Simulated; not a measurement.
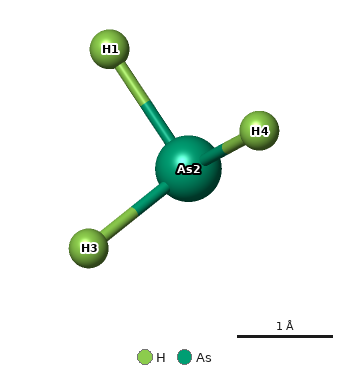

Starting structure of AsH3. The picture is a ball-and-stick view, seen at a tilt.

Computed with an electronic-structure code, RKS PBE0-D4/def2-TZVP.

The input:
```yaml
crystal:
  periodic: [false, false, false]
  atoms:
    - {symbol: H, position_ang: [2.739017, -0.163760, -0.259661]}
    - {symbol: As, position_ang: [1.430081, -0.452609, 0.438045]}
    - {symbol: H, position_ang: [1.728782, 0.325781, 1.695547]}
    - {symbol: H, position_ang: [1.815396, -1.809662, 0.974853]}
basis:
  gaussian: {orbitals: def2-TZVP}
hamiltonian: {xc: pbe0, dispersion: d4}
relax: {f_tol: 0.005, max_steps: 200}
```

Command:
```bash
dft run in.yaml --threads 8 --pin off --events-out ev --progress --plain --max-ram 19148MiB
```

**What does the optimiser find from here?**

After 4 geometry steps the energy has fallen by 3.78 kJ/mol. Largest force component: 0.77 eV/Å at the start, under 0.0001 eV/Å at the end. The atom that moves furthest after the best rigid fit is As2 (0.062 Å). Largest moves by element: As 0.062 Å, H 0.044 Å. Near-neighbour distances that change, for instance: As2–H3 1.509 → 1.522 Å. Among the angles between lasting bonds that change: H1–As2–H3 96.6° → 92.0°.

Final geometry:

```xyz
4

H     2.7377   -0.1779   -0.2187
As    1.3765   -0.4445    0.4072
H     1.7575    0.2972    1.6800
H     1.8417   -1.7751    0.9802
```

The end point in the same view:

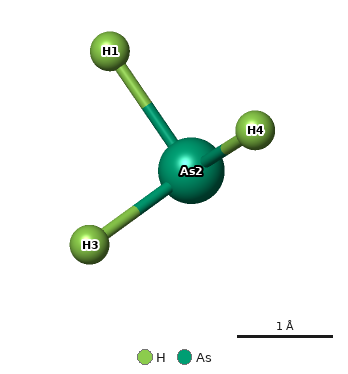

The PBE0-D4/def2-TZVP relaxation behind this (4 atoms in its input) took 1.4 s (wall time) on 8 threads of Arm Neoverse V1. The host was shared, and the program was a development build.
